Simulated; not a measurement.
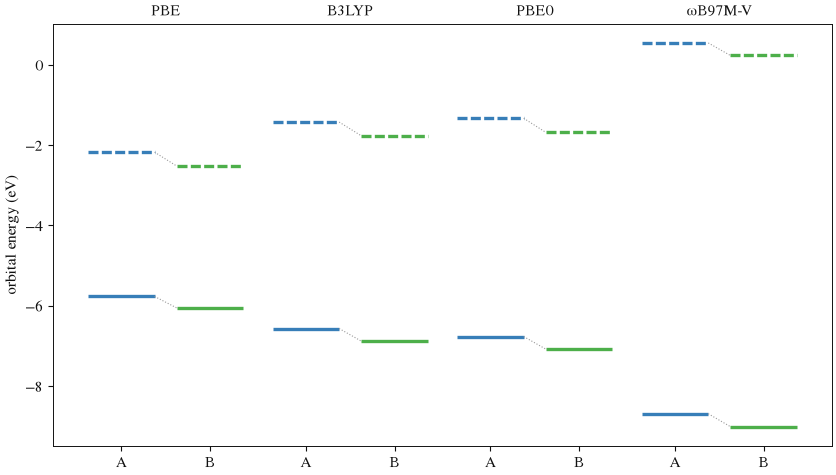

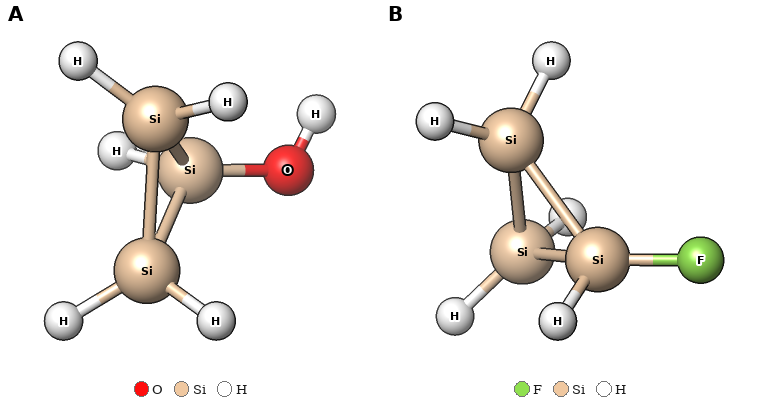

One change: A, Si₃H₆O (SMILES O[SiH]1[SiH2][SiH2]1), becomes B, Si₃H₅F (SMILES F[SiH]1[SiH2][SiH2]1). OH on Si is replaced by F. HOMO (solid) and LUMO (dashed) computed in def2-TZVPP at PBE0-D4/def2-TZVP geometries, both minima by their frequencies, gas phase. Empty levels above zero depend strongly on the basis.

### What does the change do to HOMO and LUMO?

PBE: the HOMO falls by 0.29 eV, the LUMO falls by 0.35 eV, and the separation goes from 3.59 to 3.53 eV. B3LYP: the HOMO falls by 0.31 eV, the LUMO falls by 0.34 eV, and the separation goes from 5.14 to 5.11 eV. PBE0: the HOMO falls by 0.31 eV, the LUMO falls by 0.35 eV, and the separation goes from 5.43 to 5.40 eV. ωB97M-V: the HOMO falls by 0.32 eV, the LUMO falls by 0.31 eV, and the separation goes from 9.23 to 9.24 eV.

### Do the functionals agree on the effect?

They agree on the direction for both levels; the HOMO shift lies between −0.32 and −0.29 eV and the LUMO shift between −0.35 and −0.31 eV, while the separations themselves differ by up to 5.7 eV between functionals.
